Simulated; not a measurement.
# BH3 alone in a box

A gas-phase reference: BH3 in a box wide enough to part it from its images, to get its energy and shape.

Method: DFT r2SCAN, scalar-relativistic, plane waves, PAW.

## 1. The structure to begin with

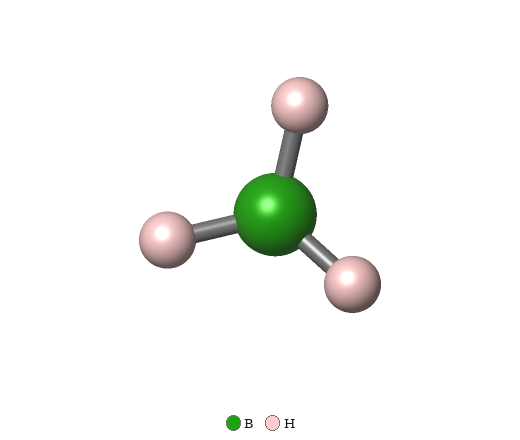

The starting structure, seen from a chosen angle (boron green, hydrogen pink).

Coordinates:

```xyz
4

B     7.5223    7.7330    7.8573
H     8.6402    7.7625    8.0285
H     6.9387    8.7449    8.0809
H     6.8988    6.7596    8.0333
```

## 2. Relaxation

input.yaml

```yaml
crystal:
  lattice:
    - [15.0, 0.0, 0.0]
    - [0.0, 15.5, 0.0]
    - [0.0, 0.0, 16.0]
  atoms:
    - { symbol: B, position: [0.5014835211, 0.4989027168, 0.4910818517] }
    - { symbol: H, position: [0.5760151842, 0.5008087349, 0.5017802262] }
    - { symbol: H, position: [0.4625801021, 0.5641881712, 0.5050559484] }
    - { symbol: H, position: [0.4599211926, 0.4361003771, 0.5020819737] }
  symmetry: { detect: false }
basis:
  ecutwfc: 500
kpoints:
  mp_grid: { grid: [1, 1, 1] }
hamiltonian:
  xc: r2scan
scf:
  occupations: { method: gaussian, width: 0.005 }
output:
  forces: true
  eigenvalues: true
relax:
  adjacent_minimum: "off"
  f_tol: 0.01
  max_steps: 80
```

Output, shortened:

```text
Warning: RAYON_NUM_THREADS=4 ignored (pool sized by the plan → 4); use --threads N
[...]
Pseudopotentials: kind: paw
Pseudopotential: B, paw, valence charge 3, recommended cutoff 500 eV (meta_gga), B.paw
Pseudopotential: H, paw, valence charge 1, recommended cutoff 500 eV (meta_gga), H.paw
Functional definition: r2SCAN
[...]
Crystal: 4 atoms, lattice volume = 3720.000 Å³
Basis set: ecut = 500 eV, 94389 PW (Γ), exchange–correlation on 480×480×480 points (64 copies of the dense FFT grid, shifted against one another)
Bands: 7, of which v1, the nominal top of the filled ones, is band 3 counted from 1 (2 counted from 0)
Symmetry: 1 space group operations
k-points: 1
[...]
SCF iter   1: F=—  HF=-203.220008 eV  |F-HF|=—  |Δ(HF+E_count)|=         —  Δρ=1.22e-3  dr2=6.87e-2  dr2_τ=1.26e-1  ethr=1.77e-3  ⟨swp⟩=8.0  Hψ=62  notcnv=0
[...]
relax step   1: F+E_penalty+E_count = -203.16100714 eV  Δ(F+E_penalty+E_count) = +0.000e0 eV  max|allowed force component| = 1.976e0 eV/Å  Δτ_max = 0.0000 Å  (6 SCF iters, dr2 threshold 2.50e-6 eV, accepted)
[...]
relax step   4: F+E_penalty+E_count = -203.44438117 eV  Δ(F+E_penalty+E_count) = -4.857e-4 eV  max|allowed force component| = 2.319e-3 eV/Å  Δτ_max = 0.0045 Å  (4 SCF iters, dr2 threshold 3.89e-7 eV, accepted)
[...]
relax step   5: F+E_penalty+E_count = -203.44438124 eV  Δ(F+E_penalty+E_count) = -6.977e-8 eV  max|allowed force component| = 2.188e-3 eV/Å  Δτ_max = 0.0000 Å  (2 SCF iters, accepted)
[...]
SCF iter   2: F=-203.444381 eV  HF=-203.444381 eV  |F-HF|=6.85e-8  |Δ(HF+E_count)|=   1.97e-7  Δρ=2.67e-7  dr2=1.44e-9  dr2_τ=1.02e-10  ethr=9.00e-11  ⟨swp⟩=10.0  Hψ=49  notcnv=0
[...]
SCF converged after 2 iterations
Free energy (F): -203.444381 eV
[...]
E sigma→0 (E₀):  -203.444381 eV
Fermi energy:    -5.647776 eV
[...]
--- Forces (eV/Å), atoms counted from 1 ---
  atom   1  B      0.00050140     0.00050204     0.00047508
  atom   2  H      0.00171356    -0.00035732    -0.00023265
  atom   3  H     -0.00123370     0.00203781    -0.00011340
  atom   4  H     -0.00096552    -0.00219694    -0.00024305
[...]
--- Band table (eV) ---
  k-point 0: bands = ["-13.1368", "-8.7865", "-8.7861", "-2.5095", "0.0535", "0.6399", "0.6437"]
--- Relaxed structure (5 steps of the walk, 5 accepted, 0 SCFs on fresh bases) ---
  F+E_penalty+E_count = -203.44438124 eV   max|allowed force component| = 2.188e-3 eV/Å
  atoms:
    - { symbol: B, position: [0.500000121543285, 0.49999813562970674, 0.49999765444702615] }
    - { symbol: H, position: [0.5793346410418772, 0.49948029386693144, 0.49858170640642946] }
    - { symbol: H, position: [0.46083616227441865, 0.5667377224065353, 0.5023704835752043] }
    - { symbol: H, position: [0.4598290751404193, 0.43378384809682646, 0.49905015557133986] }
```

Run time: 2.2 min. Hardware: 4 threads of an x86-64 CPU, shared host; peak memory 8.5 GiB.

| step | energy from step 1 (eV) | largest force component (eV/Å) |
| --- | --- | --- |
| 1 | 0.0000 | 1.9761 |
| 2 | -0.2463 | 0.8228 |
| 3 | -0.2829 | 0.0789 |
| 4 | -0.2834 | 0.0023 |
| 5 | -0.2834 | 0.0022 |

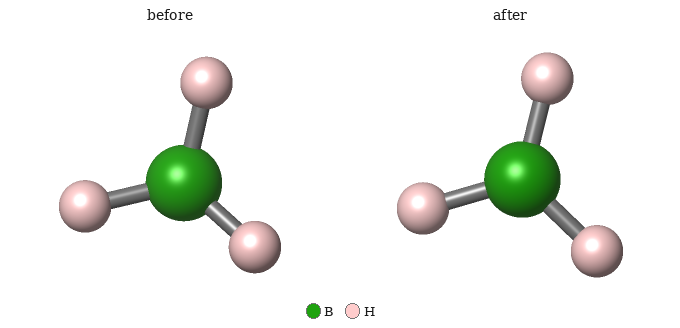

Before and after.

After: Bond lengths: B1–H2 1.190 Å, B1–H3 1.190 Å, B1–H4 1.190 Å. Angles: H2–B1–H3 120.0°, H2–B1–H4 120.0°, H3–B1–H4 120.0°.

## 3. Summary of results

```
                                         quantity         value
                                           energy  -203.4444 eV
                                    shortest bond       1.190 Å
gap between highest filled and lowest empty level       6.28 eV
```

What this shows: The run has no spin polarisation, as suits a closed shell.
